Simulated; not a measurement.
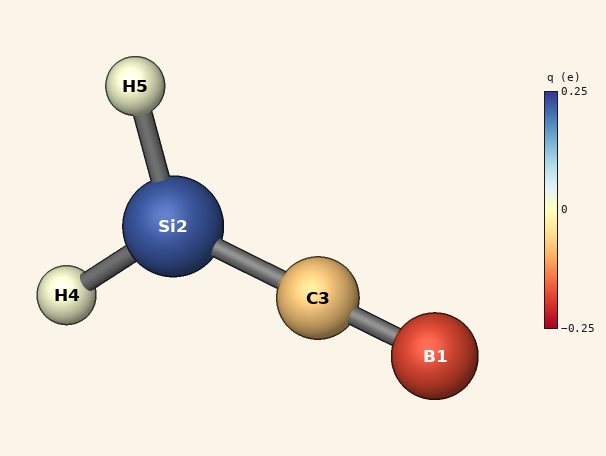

Atoms are coloured by their Mulliken charges. State: neutral, doublet. The computed structure is the end point of a PBE0-D4/def2-TZVP optimisation. No frequency run is at hand to confirm it as a minimum. Method: UKS PBE0-D4/def2-TZVP.

Which atom carries the highest charge (most positive or least negative)?

Answer. Si2 (0.22 e).

And the lowest?

Answer. B1 (−0.18 e).

Give the Mulliken charges atom by atom.

| atom | value (e) |
| --- | --- |
| B1 | −0.18 |
| Si2 | 0.22 |
| C3 | −0.07 |
| H4 | 0.02 |
| H5 | 0.02 |

Mulliken values depend strongly on the basis set and can even reverse the polarity of a bond.

Timing: the PBE0-D4/def2-TZVP run behind this (5 atoms in its input) took 11 s (wall time) on 2 threads of Intel Xeon 6975P-C. The host was shared with other jobs. The program was a development build.
